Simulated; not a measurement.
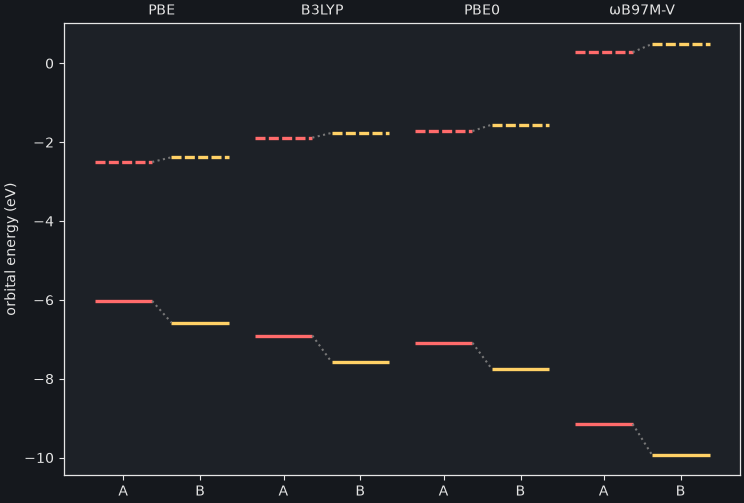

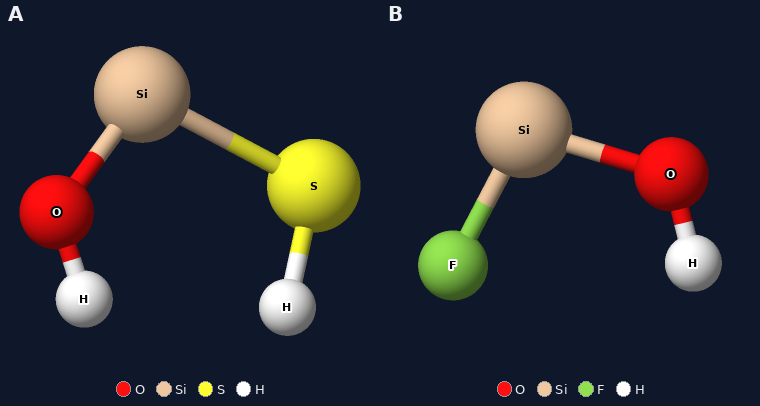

One change: A, SiH₂SO (SMILES O[Si]S), becomes B, SiHOF (SMILES O[Si]F). SH on Si is replaced by F. HOMO (solid) and LUMO (dashed) computed in def2-TZVPP at PBE0-D4/def2-TZVP geometries, both minima by their frequencies, gas phase. Empty levels above zero depend strongly on the basis.

**What does the change do to HOMO and LUMO?**

PBE: the HOMO falls by 0.55 eV, the LUMO rises by 0.12 eV, and the separation goes from 3.53 to 4.19 eV. B3LYP: the HOMO falls by 0.67 eV, the LUMO rises by 0.12 eV, and the separation goes from 5.02 to 5.81 eV. PBE0: the HOMO falls by 0.66 eV, the LUMO rises by 0.16 eV, and the separation goes from 5.37 to 6.19 eV. ωB97M-V: the HOMO falls by 0.78 eV, the LUMO rises by 0.21 eV, and the separation goes from 9.43 to 10.41 eV.

**Do the functionals agree on the effect?**

They agree on the direction for both levels; the HOMO shift lies between −0.78 and −0.55 eV and the LUMO shift between 0.12 and 0.21 eV, while the separations themselves differ by up to 6.2 eV between functionals.
